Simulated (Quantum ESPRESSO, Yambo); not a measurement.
# A GW chain in Yambo: WSeS (2H monolayer (Janus)), part 3 of 3

How does a plane-wave GW calculation on WSeS (2H monolayer (Janus)) run from the first input to the gap?

Quantum ESPRESSO 7.5 and Yambo 5.3.0; PBE and many-body steps on it, plane waves. Known limits of the many-body steps: not at the basis limit; no spin-orbit coupling.

So far. Step 3 (Bands along the symmetry lines): The gap is 1.695 eV, as in the run before at this level. Step 4 (Empty states on the mesh, 9×9×1 mesh, 306 bands): On this mesh the gap is 1.695 eV.

## Step 6: Screening and self-energy, 9×9×1 mesh, 154 bands, screening to 142.9 eV

G0W0 replaces the xc potential by the self-energy, built once from these orbitals. Only a window of levels is corrected, while the sums run over the empty bands that the input names.

This step: G0W0 on PBE, plane waves, norm-conserving pseudopotentials.

Contents of gw2.in:

```
HF_and_locXC
gw0
dyson
ppa
em1d
rim_cut
rim_w
RandQpts= 3000000
RandGvec= 100 RL
CUTGeo= "slab z"
RandGvecW= 9 RL
EXXRLvcs= 104 Ry
VXCRLvcs= 416 Ry
Chimod= "HARTREE"
% BndsRnXp
 1 | 154 |
%
NGsBlkXp= 10.5 Ry
% LongDrXp
 1 | 1 | 0 |
%
% GbndRnge
 1 | 154 |
%
DysSolver= "n"
ExtendOut
PPAPntXp= 27.21138 eV
% QPkrange
 12 | 12 | 21 | 24 |
 1 | 1 | 21 | 24 |
%
```

On the command line:

```sh
OMP_NUM_THREADS=1 mpirun -n 8 yambo -F gw2.in -J gw2 -C gw2 > gw2.log
```

The log of the run:

```text
 Yambo, version 5.3.0

 [02] CORE Variables Setup
 =========================

  [... cell, symmetries and grids as in the set-up ...]

  [02.05] Energies & Occupations
  ==============================

  [X] === General ===
  [X] Electronic Temperature                        :  0.000000  0.000000 [eV K]
  [X] Bosonic    Temperature                        :  0.000000  0.000000 [eV K]
  [X] Finite Temperature mode                       : no
  [X] El. density                                   :  0.30013E+24 [cm-3]
  [X] Fermi Level                                   :  1.528909 [eV]

  [X] === Gaps and Widths ===
  [X] Conduction Band Min                           :  1.695089 [eV]
  [X] Valence Band Max                              :  0.000000 [eV]
  [X] Filled Bands                                  :  22
  [X] Empty Bands                                   :   23  306
  [X] Direct Gap                                    :  1.695089 [eV]
  [X] Direct Gap localized at k                     :  12
  [X] Indirect Gap                                  :  1.695089 [eV]
  [X] Indirect Gap between kpts                     :  12  12
  [X] Last valence band width                       :  1.114497 [eV]
  [X] 1st conduction band width                     :  1.200695 [eV]

 [03] Transferred momenta grid and indexing
 ==========================================

 IBZ Q-points                                      :  12
 BZ  Q-points                                      :   81

 K/Q-points units:
 rlu = crystal or reduced units; cc = cartesian coordinates; iku = interal k-units

 Q [ 1]         [rlu]:  0.000000  0.000000  0.000000
 Q [ 2]         [rlu]: -0.10950E-17  0.11111       0.0000
 Q [ 3]         [rlu]: -0.21901E-17  0.22222       0.0000
 Q [ 4]         [rlu]: -0.32851E-17  0.33333       0.0000
 Q [ 5]         [rlu]: -0.43802E-17  0.44444       0.0000
 Q [ 6]         [rlu]:  0.111111  0.111111  0.000000
 Q [ 7]         [rlu]:  0.111111  0.222222  0.000000
 Q [ 8]         [rlu]:  0.111111  0.333333  0.000000
 Q [ 9]         [rlu]:  0.111111  0.444444  0.000000
 Q [10]         [rlu]:  0.222222  0.222222  0.000000
 Q [11]         [rlu]:  0.222222  0.333333  0.000000
 Q [12]         [rlu]:  0.333333  0.333333  0.000000

 [04] Coloumb potential Random Integration (RIM)
 ===============================================

 Performing RIM of v_slab

  [04.01] RIM initialization
  ==========================

  * Diagonal components only detected *

  8 x (sBL volume)        :  0.024763 [a.u.]
  sBZ random points       :  3000000
  Points outside the sBZ  :  24001124
  RL volume               :  0.250724 [a.u.]
  Integrated volume       :  0.250712 [a.u.]

  [04.02] RIM integrals
  =====================

  Gamma point sphere radius             :  0.030794 [a.u.]
  Points outside the sphere             :  2398760
  [Int_sBZ(q=0) 1/q^2]*(Vol_sBZ)^(-1/3) =:  7.357150
                                 should be <:  7.795600

  Summary of Coulomb integrals for non-metallic bands |Q|[au] RIM/Bare

  Q [1] 0.100000E-4 0.943757 * Q [2] 0.131147 0.942921
  Q [6] 0.227154 1.006195 * Q [3] 0.262295 1.011780
  Q [7] 0.346983 1.013898 * Q [4] 0.393442 1.012651
  Q [10] 0.454308 1.010565 * Q [8] 0.472858 1.009976
  Q [5] 0.524589 1.008438 * Q [11] 0.571658 1.007234
  Q [9] 0.600993 1.006606 * Q [12] 0.681461 1.005180
  Non-periodic chartesian directions : none
  Optical renormalization            :  30.23562 [au]
  Polarizability dimension           : length

 [05] Coloumb potential CutOffslab
 =================================

 Cut directionsZ
 Slab Cutoff:Z
 Symmetry test passed : yes

 [WARNING] [Xp] User bands 1-154 break level degeneracy

 [06] Dipoles
 ============

  [06.01] Setup: observables and procedures
  =========================================

  [WARNING] [x,Vnl] slows the Dipoles computation. To neglect it rename the ns.kb_pp file

 [07] Dynamic Dielectric Matrix (PPA)
 ====================================

 [SLK-Inversion]  Pools        :  2
 [SLK-Inversion]  BLACS grid   :  2  2

 [WR./gw2//ndb.pp]---------------------------------------------------------------
  Brillouin Zone Q/K grids (IBZ/BZ)                :   12   81   12   81
  RL vectors                                       :  21345 [WF]
  Coulomb cutoff potential                         : slab z
  Electronic Temperature                           :  0.000000 [K]
  Bosonic    Temperature                           :  0.000000 [K]
  PPA    diel. fun.  energies                      : Perdew, Burke & Ernzerhof(X)+Perdew, Burke & Ernzerhof(C)
  wavefunctions                                    : Perdew, Burke & Ernzerhof(X)+Perdew, Burke & Ernzerhof(C)
  Global Gauge                                     : length
  X matrix size                                    :   553
  X band range                                     :    1  154
  X e/h energy range                               : -1.000000 -1.000000 [eV]
  X Time ordering                                  : R
  X Hxc Kernel                                     : HARTREE
  X Drude frequency                                :  0.000000  0.000000
  X poles                                          :  100.0000 [o/o]
  RL vectors in the sum                            :  21345
  [r,Vnl] included                                 : yes
  Field direction                                  :  0.707107E-5  0.707107E-5   0.00000
  BZ energy Double Grid                            : no
  BZ energy DbGd points                            : 0
  BZ Q point size factor                           : -1.000000
  X Optical Averaged directions                    : none

 [08] Local Exchange-Correlation + Non-Local Fock
 ================================================

 [VXC] Plane waves :  141497
 [EXS] Plane waves :  17607

 QP @ state[ 1 ] K range:  1  1
 QP @ state[ 1 ] b range:  21  24
 QP @ state[ 2 ] K range:  12  12
 QP @ state[ 2 ] b range:  21  24

 [xc] Functional : Perdew, Burke & Ernzerhof(X)+Perdew, Burke & Ernzerhof(C)
 [xc] LIBXC used to calculate xc functional
  PP Number of Atomic Species                      :  3
  NLCC RL compoments                               :  141497
  PP Number of Atomic Species                      :  3
  NLCC RL compoments                               :  141497

 [xc] E_xc :  -35.18214 [Ha]
      E_xc :  -70.36429 [Ry]

  Local XC kind (lXC) : Perdew, Burke & Ernzerhof(X)+Perdew, Burke & Ernzerhof(C)
  Non-Local XC kind (nlXC) : Hartree-Fock

  Corrections @ K [1] :  [eV]
 <21|nlXC|21> = -17.36205  0.30613E-17 <21|lXC|21> = -15.92000  0.18882E-15
 <22|nlXC|22> = -15.26994 -0.87168E-17 <22|lXC|22> = -14.41460  0.18882E-15
 <23|nlXC|23> = -10.68937 -0.19170E-18 <23|lXC|23> = -15.24492  0.56645E-15
 <24|nlXC|24> = -10.68937  0.30660E-17 <24|lXC|24> = -15.24492  0.18882E-15

  Corrections @ K [12] :  [eV]
 <21|nlXC|21> = -17.53484  0.21077E-16 <21|lXC|21> = -14.55875  0.000000
 <22|nlXC|22> = -15.54780  0.65068E-17 <22|lXC|22> = -15.22336 -0.47204E-16
 <23|nlXC|23> = -12.04278  0.38782E-17 <23|lXC|23> = -16.25875  0.000000
 <24|nlXC|24> = -9.573519 -0.97433E-18 <24|lXC|24> = -14.44130  0.000000

  [08.01] Hartree-Fock occupations report
  =======================================

  [Hartree-Fock] === General ===
  [Hartree-Fock] Electronic Temperature             :  0.000000  0.000000 [eV K]
  [Hartree-Fock] Bosonic    Temperature             :  0.000000  0.000000 [eV K]
  [Hartree-Fock] Finite Temperature mode            : no
  [Hartree-Fock] El. density                        :  0.30013E+24 [cm-3]
  [Hartree-Fock] Fermi Level                        :  1.528909 [eV]

  [Hartree-Fock] === Gaps and Widths ===
  [Hartree-Fock] Conduction Band Min                :  1.890833 [eV]
  [Hartree-Fock] Valence Band Max                   : -0.160653 [eV]
  [Hartree-Fock] Filled Bands                       :  22
  [Hartree-Fock] Empty Bands                        :   23  306
  [Hartree-Fock] Direct Gap                         :  2.467811 [eV]
  [Hartree-Fock] Direct Gap localized at k          :  11
  [Hartree-Fock] Indirect Gap                       :  2.051486 [eV]
  [Hartree-Fock] Indirect Gap between kpts          :   2   7
  [Hartree-Fock] Last valence band width            :  0.953845 [eV]
  [Hartree-Fock] 1st conduction band width          :  5.560499 [eV]

 [09] Dyson equation: Newton solver
 ==================================

  [09.01] RIM-W interpolation
  ===========================

  [WARNING] RIM-W works only for 2D semiconductors with slab cutoff
  Found compatible q grid: 2D
  q_min[ 1 ]:  0.11111      0.50501E-11   0.0000     [rlu]
   0.111111  0.055556  0.000000 [iku]
  q_min[ 2 ]:  0.10950E-17  0.11111       0.0000     [rlu]
   0.39444E-11  0.11111       0.0000     [iku]
  G-vectors :   9
  G-vectors loaded:   61
  Number of interpolated frequencies:  2

  Evaluating coefficients q = 0
  Evaluating coefficients q = 0

  [09.02] RIM-W integrals
  =======================

  8 x (sBL volume)        :  0.024763 [a.u.]
  sBZ random points       :  3000000
  Points outside the sBZ  :  24001124
  RL volume               :  0.250724 [a.u.]
  Integrated volume       :  0.250712 [a.u.]

  [09.03] RIM integrals
  =====================

  Comparison between head Wc = W - v averages: < Wc > [au] RIM-W/RIM

   < -Wc [Q = 1] > 0.282283E-1 0.420033E-4 * < -Wc [Q = 2] > 0.005309 0.005195
   < -Wc [Q = 3] > 0.001116 0.001099 * < -Wc [Q = 4] > 0.405536E-3 0.402050E-3
   < -Wc [Q = 5] > 0.191296E-3 0.190232E-3 * < -Wc [Q = 6] > 0.001576 0.001548
   < -Wc [Q = 7] > 0.558515E-3 0.553024E-3 * < -Wc [Q = 8] > 0.252108E-3 0.250608E-3
   < -Wc [Q = 9] > 0.132862E-3 0.132307E-3 * < -Wc [Q = 10] > 0.280351E-3 0.278659E-3
   < -Wc [Q = 11] > 0.152692E-3 0.152077E-3 * < -Wc [Q = 12] > 0.944299E-4 0.941478E-4

  Comparison between head Wc = W - v averages: < Wc > [au] RIM-W/RIM

   < -Wc [G = 1,G`=0] > 0.282283E-1 0.420033E-4 * < -Wc [G = 2,G`=0] >-0.001316 0.000000
   < -Wc [G = 3,G`=0] >-0.001316 0.000000 * < -Wc [G = 4,G`=0] >-0.107584E-4  0.00000
   < -Wc [G = 5,G`=0] >-0.107580E-4  0.00000 * < -Wc [G = 6,G`=0] > 0.102374E-3  0.00000
   < -Wc [G = 7,G`=0] > 0.102374E-3  0.00000 * < -Wc [G = 8,G`=0] >-0.117332E-4  0.00000
   < -Wc [G = 9,G`=0] >-0.117334E-4  0.00000

 [10] G0W0 (W PPA)
 =================

 [  GW  ] Bands range     :    1  154
 [GW/PPA] G damping       :  0.100000 [eV]

 QP @ state[ 1 ] K range:  1  1
 QP @ state[ 1 ] b range:  21  24
 QP @ state[ 2 ] K range:  12  12
 QP @ state[ 2 ] b range:  21  24

  Sc/G bands                                       :    1  154
  Sc/G damping                                     :  0.100000 ev
  Sc bands terminator                              : no
  Sx RL components                                 :  17607

  QP @ state[ 1 ] K range                          :  1  1
  QP @ state[ 1 ] b range                          :  21  24
  QP @ state[ 2 ] K range                          :  12  12
  QP @ state[ 2 ] b range                          :  21  24
  GF energies kind                                 : Perdew, Burke & Ernzerhof(X)+Perdew, Burke & Ernzerhof(C)
  GF WF`s kind                                     : Perdew, Burke & Ernzerhof(X)+Perdew, Burke & Ernzerhof(C)
  Xs energies kind                                 : Perdew, Burke & Ernzerhof(X)+Perdew, Burke & Ernzerhof(C)
  Xs WF`s kind                                     : Perdew, Burke & Ernzerhof(X)+Perdew, Burke & Ernzerhof(C)

 [14] Game Over & Game summary
```

This step gave:

* G0W0 gap on the points computed: 2.662 eV
* starting gap on the mesh: 1.695 eV
* k of the valence top: 0.3333, 0.3333, 0
* k of the conduction bottom: 0.3333, 0.3333, 0
* least direct G0W0 gap on the computed points: 2.662 eV
* Z at the valence top: 0.7630
* Z at the conduction bottom: 0.7601

The gap on the mesh goes from 1.70 eV to 2.66 eV, a correction of +0.97 eV.

Limits: finite bands, cutoff and mesh; no spin-orbit coupling. v1 is the top filled band, c1 the lowest empty one. The levels before and after the correction (eV, zero at the valence-band top of each column):

```
           conduction bottom  valence top
Kohn-Sham               1.70         0.00
     G0W0               2.66         0.00
```

```
                        level  energy (eV)
Kohn-Sham  (0.333 0.333 0) v2       -2.315
Kohn-Sham  (0.333 0.333 0) v1        0.000
Kohn-Sham  (0.333 0.333 0) c1        1.695
Kohn-Sham  (0.333 0.333 0) c2        3.098
     G0W0  (0.333 0.333 0) v2       -2.802
     G0W0  (0.333 0.333 0) v1        0.000
     G0W0  (0.333 0.333 0) c1        2.662
     G0W0  (0.333 0.333 0) c2        4.006
```

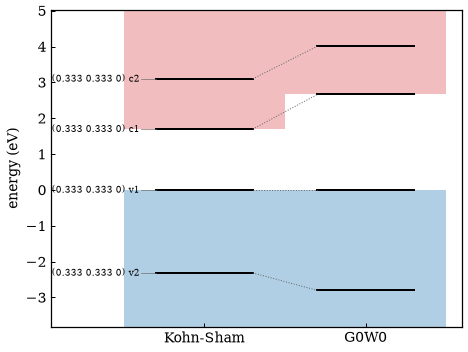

Levels before and after the correction. Shaded: valence and conduction bands.

## Step 7: Where the time went

Times are wall times on the hardware named with each run, good to a factor of about two.

```
                          step     time  memory (GiB)
                  ground state     24 s           1.4
bands along the symmetry lines    8.9 s           1.1
      empty states on the mesh  1.9 min           2.3
```

## Step 8: Summary of results

```json
{
 "PBE gap": "1.70 eV, direct",
 "G0W0 gap on the mesh": "2.66 eV",
 "GW settings": "9×9×1 mesh, 154 bands, screening to 142.9 eV, Godby-Needs plasmon pole",
 "known limits": "not at the basis limit; no spin-orbit coupling"
}
```

**Reading.** G0W0 moves the gap on the mesh from 1.70 eV to 2.66 eV (+0.97 eV), with Z of 0.76 and 0.76 at the edges. Only 2 of the mesh's irreducible points were corrected, so a valley elsewhere could overtake. The dearest step here is «screening and self-energy». Against experiment, by G0W0@PBE: the direct gap of 2.66 eV lies +0.82 eV from the measured 1.84 eV (exciton, 300 K, 2024). An exciton line or allowed optical edge lies below the quasiparticle gap by the binding energy; a forbidden edge can push the onset above it. The computed sheet is free-standing; a substrate or cover screens it further and lowers both gap and binding, while the exciton line moves little. The calculation has static nuclei and no excitons; a measured gap holds zero-point and thermal motion, which mostly lowers it. A miss this large is more than these effects usually give: the weak screening of a free sheet binds excitons tightly, and optical edges lie far under the quasiparticle gap. With atoms this heavy the missing spin-orbit coupling can matter too. Bands and cutoff are finite, so the gap is not at the basis limit. The miss can reach some tenths of an eV and take either sign; the mesh is an error of its own. In the G0W0 run levels were corrected at 2 k points alone, so a gap called «on the mesh» is the least over those, and an edge elsewhere would be missed.

[Paths, hosts, dates, memory and timing lines, banners, echoed tables and standing remarks are left out of the program output.]

[Logs are printed without paths, hosts, clocks, repeated set-up lines and the standing remarks that a program may print on its own settings, such as how far it seeks lower states.]

[Runs of the session that timed out or met a known fault of the program may be left out.]

[Hosts, paths, dates, database ids (printed as entryN), source tags and the programs' standing remarks are cut or masked in the printed files.]
